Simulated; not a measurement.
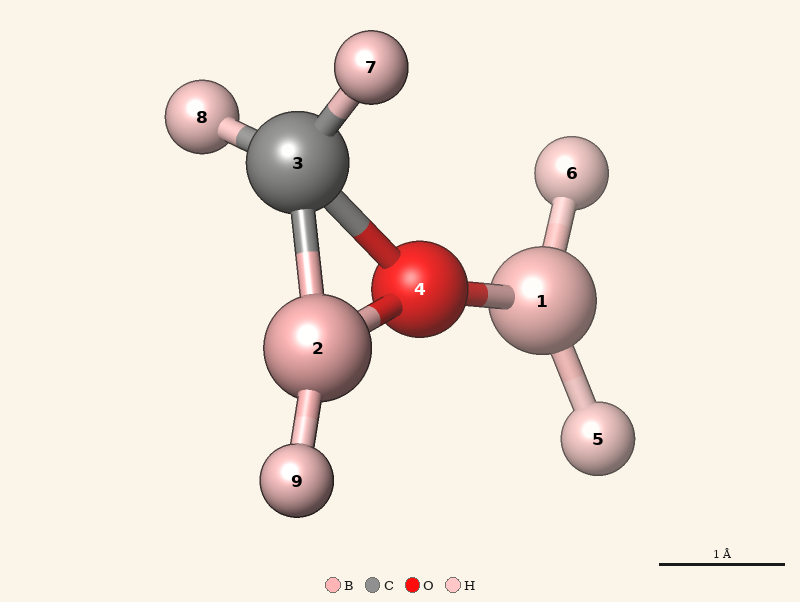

Orthographic view. Distant atoms are faded towards the background colour. Charge +1, singlet. Computed geometry: PBE-D4/def2-SVP optimisation. No frequency run is at hand to confirm it as a minimum.

Give the geometry as a Z-matrix, atoms in numerical order, with these reference atoms: 2 to 1; 3 to 2, 1; 4 to 2, 3, 1; 5 to 1, 4, 2; 6 to 1, 5, 4; 7 to 3, 2, 4; 8 to 3, 7, 4; 9 to 2, 4, 1.

```
B  
B    1   2.788
C    2   1.530   1    77.7
O    2   1.413   3    65.8   1    -0.1
H    1   1.204   4   113.1   2     0.3
H    1   1.202   5   131.4   4   180.0
H    3   1.105   2   121.6   4   -92.1
H    3   1.106   7   116.7   4  -125.8
H    2   1.196   4   134.4   1    -0.6
```

The run behind this (9 atoms in its input) took 13 s on 2 threads of Intel Xeon 6975P-C. The host was shared, and the program was a development build.
